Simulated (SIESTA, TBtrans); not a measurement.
# Green-function transport: 7 layers of MgO(001) between ordered CoFe, Fe at both faces (100) leads (relaxed at zero bias, lead layers held), part 2 of 5

A study of how the conductance of 7 layers of MgO(001) between ordered CoFe, Fe at both faces (100) leads (relaxed at zero bias, lead layers held) changes with the level of theory. The current runs along the third cell vector; the first and last atoms are layers of the leads.

SIESTA 5.4.2 and TBtrans 5.4.2; PBE, numerical atomic orbitals (DZP), PseudoDojo norm-conserving files converted to PSML; other levels are named step by step (the session's first sound run).

So far. Step 2 (Relaxation with the leads held): The path lists 6 of the run's 7 geometries; the energy of the last one is missing from the table. From the first geometry to the last the energy changes by -0.110 eV.

### Step 3. One principal layer of the lead

This step: PBE, numerical atomic orbitals (DZP), PseudoDojo norm-conserving files converted to PSML; periodic bulk run (SIESTA 5.4.2).

System of this step: principal layer of the lead. The cell holds 6 atoms: 3 Co and 3 Fe. Its edges and angles: a = 2.857 Å, b = 2.857 Å, c = 8.571 Å, α = 90.0°, β = 90.0°, γ = 90.0°. The structure's axis is c.

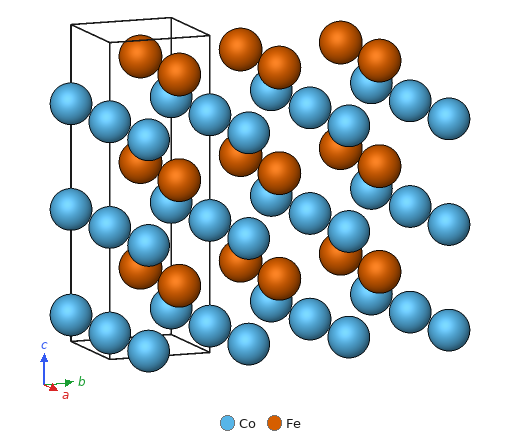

The cell of this step (cobalt blue, iron orange). 2×3×1 cells are drawn. Some periodic images of atoms are drawn too.

The half-infinite leads enter through self-energies, which come from the Hamiltonian of one bulk principal layer. This run also gives the lead's Fermi level, to which the junction is matched.

Contents of ELEC.fdf:

```
SystemLabel ELEC
NumberOfAtoms 6
NumberOfSpecies 4
%block ChemicalSpeciesLabel
  1 27 Co
  2 26 Fe
  3 8 O
  4 12 Mg
%endblock ChemicalSpeciesLabel
LatticeConstant 1.0 Ang
%block LatticeVectors
  2.857000 0.000000 0.000000
  0.000000 2.857000 0.000000
  0.000000 0.000000 8.571000
%endblock LatticeVectors
AtomicCoordinatesFormat Ang
%block AtomicCoordinatesAndAtomicSpecies
  0.000000 0.000000 0.714250 1
  1.428500 1.428500 2.142750 2
  0.000000 0.000000 3.571250 1
  1.428500 1.428500 4.999750 2
  0.000000 0.000000 6.428250 1
  1.428500 1.428500 7.856750 2
%endblock AtomicCoordinatesAndAtomicSpecies
%block DM.InitSpin
  1 1.80
  2 2.60
  3 1.80
  4 2.60
  5 1.80
  6 2.60
%endblock DM.InitSpin
XC.Functional GGA
XC.Authors PBE
PAO.BasisSize DZP
PAO.EnergyShift 0.01 Ry
PAO.SplitNorm 0.15
Mesh.Cutoff 300 Ry
ElectronicTemperature 300 K
Spin polarized
MaxSCFIterations 200
SCF.MustConverge true
SCF.DM.Tolerance 0.0001
SCF.H.Tolerance 0.001 eV
SCF.Mixer.Method Pulay
SCF.Mixer.Weight 0.05
SCF.Mixer.History 10
WriteMullikenPop 1
%block kgrid.MonkhorstPack
  10 0 0 0.0
  0 10 0 0.0
  0 0 12 0.0
%endblock kgrid.MonkhorstPack
Diag.ParallelOverK true
TS.HS.Save true
TS.DE.Save true
```

On the command line:

```
> OMP_NUM_THREADS=1 mpirun -n 4 siesta ELEC.fdf > periodic.lead.out
```

The program printed:

```text
[set-up: chosen lines alone; mixer, timer, moment and ruler lines and repeats of a warning are left out throughout]
                           *  WELCOME TO SIESTA  *
reinit: Reading from file ELEC.fdf
reinit: System Label: ELEC
Semicore shell(s) with  8 electrons included in the valence for Co
Semicore shell(s) with  8 electrons included in the valence for Fe
Semicore shell(s) with  8 electrons included in the valence for Mg
%block PAO.Basis                 # Define Basis set
# WARNING: This information might be incomplete!
Co                    5                    # Species label, number of l-shells
 n=3   0   1                         # n, l, Nzeta
   2.290
   1.000
 n=4   0   2                         # n, l, Nzeta
   6.393      4.640
   1.000      1.000
 n=3   1   1                         # n, l, Nzeta
   2.537
   1.000
 n=4   1   1                         # n, l, Nzeta
   6.393
   1.000
 n=3   2   2                         # n, l, Nzeta
   3.921      2.439
   1.000      1.000
Fe                    5                    # Species label, number of l-shells
 n=3   0   1                         # n, l, Nzeta
   2.379
   1.000
 n=4   0   2                         # n, l, Nzeta
   6.575      4.796
   1.000      1.000
 n=3   1   1                         # n, l, Nzeta
   2.635
   1.000
 n=4   1   1                         # n, l, Nzeta
   6.575
   1.000
 n=3   2   2                         # n, l, Nzeta
   4.098      2.575
   1.000      1.000
O                     2                    # Species label, number of l-shells
 n=2   0   2                         # n, l, Nzeta
   3.532      2.299
   1.000      1.000
 n=2   1   2 P   1                   # n, l, Nzeta, Polarization, NzetaPol
   4.300      2.782
   1.000      1.000
Mg                    4                    # Species label, number of l-shells
 n=2   0   1                         # n, l, Nzeta
   2.332
   1.000
 n=3   0   2                         # n, l, Nzeta
   7.124      5.248
   1.000      1.000
 n=2   1   1                         # n, l, Nzeta
   2.593
   1.000
 n=3   1   1                         # n, l, Nzeta
   7.124
   1.000
%endblock PAO.Basis
siesta: System type = bulk
initatomlists: Number of atoms, orbitals, and projectors:      6   114   108
redata: Spin configuration                          = collinear
redata: Mesh Cutoff                                 =   300.0000 Ry
redata: Max. number of SCF Iter                     =      200
Total number of electrons:    99.000000
siesta: k-grid: Number of k-points = 660
Attempting to read DM from file... Failed...
InitMesh: MESH = 30 x 30 x 90 = 81000
InitMesh: Mesh cutoff (required, used) =   300.000   304.736 Ry
[...]
iscf     Eharris(eV)        E_KS(eV)     FreeEng(eV)     dDmax    Ef(eV) dHmax(eV)
   scf:    1   -22648.617837   -22699.162567   -22699.171494  0.624144 -1.592092 15.077845
   scf:    2   -22710.876692   -22705.548266   -22705.557175  0.075113 -1.923840 10.775844
   scf:    3   -22721.283929   -22714.479311   -22714.488351  0.166903 -2.760389  7.239078
   scf:    4   -22720.404790   -22719.046419   -22719.055887  0.176059 -3.902819  0.433648
   scf:    5   -22719.002016   -22719.048084   -22719.057400  0.015869 -3.839229  0.818170
   scf:    6   -22719.214407   -22719.144905   -22719.153387  0.055373 -3.778981  0.276271
   scf:    7   -22719.153222   -22719.151033   -22719.159501  0.002804 -3.784052  0.080450
   scf:    8   -22719.129988   -22719.144880   -22719.153116  0.007463 -3.772074  0.305983
   scf:    9   -22719.145404   -22719.152385   -22719.160588  0.004854 -3.786022  0.110409
   scf:   10   -22719.153694   -22719.153527   -22719.161760  0.001749 -3.782825  0.006376
   scf:   11   -22719.153727   -22719.153617   -22719.161791  0.001178 -3.779878  0.005280
   scf:   12   -22719.153602   -22719.153612   -22719.161794  0.000246 -3.779827  0.004462
   scf:   13   -22719.153617   -22719.153614   -22719.161793  0.000091 -3.779852  0.004692
   scf:   14   -22719.153615   -22719.153615   -22719.161795  0.000041 -3.780135  0.001106
   scf:   15   -22719.153617   -22719.153616   -22719.161795  0.000021 -3.780087  0.000260
SCF Convergence by DM+H criterion
max |DM_out - DM_in|         :     0.0000208218
max |H_out - H_in|      (eV) :     0.0002597290
SCF cycle converged after 15 iterations
[...]
siesta: E_KS(eV) =           -22719.1536
[...]
Max    0.000000    constrained
[...]
siesta: Final energy (eV):
siesta:  Band Struct. =   -3644.181277
siesta:       Kinetic =   10247.347663
siesta:       Hartree =    5730.876837
siesta:         Edftu =       0.000000
siesta:       Eso     =       0.000000
siesta:    Ext. field =       0.000000
siesta:         Exch. =   -3558.206454
siesta:         Corr. =    -183.475102
siesta:     Bulk bias =       0.000000
siesta:   Exch.-corr. =   -3741.681556
siesta:  Ion-electron =  -22177.981966
siesta:       Ion-ion =  -12777.714595
siesta:       Ekinion =       0.000000
siesta: D3 dispersion =       0.000000
siesta:         Total =  -22719.153616
siesta:         Fermi =      -3.780087
[...]
WARNING: BASIS_ENTHALPY and BASIS_HARRIS_ENTHALPY files are deprecated. They will be removed in future releases.
[...]
Mulliken Atomic Populations:
Atom #   charge [q] valence [e]      Sz [e]  Species
     1    -0.008506   17.008506    1.734920  Co
     2     0.008506   15.991494    2.919109  Fe
     3    -0.008506   17.008506    1.734920  Co
     4     0.008506   15.991494    2.919109  Fe
     5    -0.008506   17.008506    1.734920  Co
     6     0.008506   15.991494    2.919109  Fe
-------------------------------------------
 Total     0.000000               13.962087
[...]
Job completed
Job completed
```

Wall time 56 s (4 MPI ranks of Arm Neoverse V2, shared host); peak memory 0.82 GiB.

Numbers from this step:

```yaml
free_energy: -22719.1618 eV
fermi_energy: -3.780 eV
orbitals: 114
largest_coupling_past_the_next_principal_layer: 0 eV
```

Mulliken moment by atom:

| atom | Mulliken moment (μB) |
| --- | --- |
| Co1 | 1.74 |
| Fe2 | 2.92 |
| Co3 | 1.74 |
| Fe4 | 2.92 |
| Co5 | 1.74 |
| Fe6 | 2.92 |

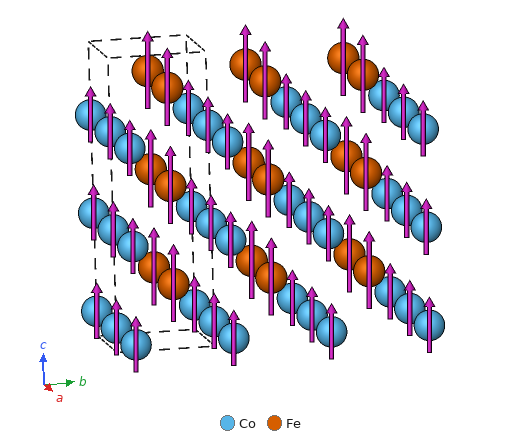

Mulliken moment as arrows, the longest 2.92 μB. Up and down stand for the sign. Arrows give size and sign along the axis of quantisation, drawn up and down the page. 2×3×1 cells are drawn. Some periodic images of atoms are drawn too.

SIESTA lists orbital radii in bohr. The longest on the lead's atoms, 6.58 bohr, is 3.48 Å, so two such orbitals overlap up to 6.96 Å; the nearest atoms of layers two apart are 10.20 Å apart. The projectors of the pseudopotentials let the Hamiltonian reach a little farther than the overlap.

A principal layer may touch only the next one. The stored Hamiltonian has no element past the next layer.

[end of part 2 of 5]

[Logs are printed without paths, hosts, clocks, repeated set-up lines and the standing remarks that a program may print on its own settings, such as how far it seeks lower states.]

[Hosts, paths, dates, database ids (printed as entryN), source tags and the programs' standing remarks are cut or masked in the printed files.]

[The hand estimate by Mott's formula is printed only where it lies within 25 % of the full integral.]
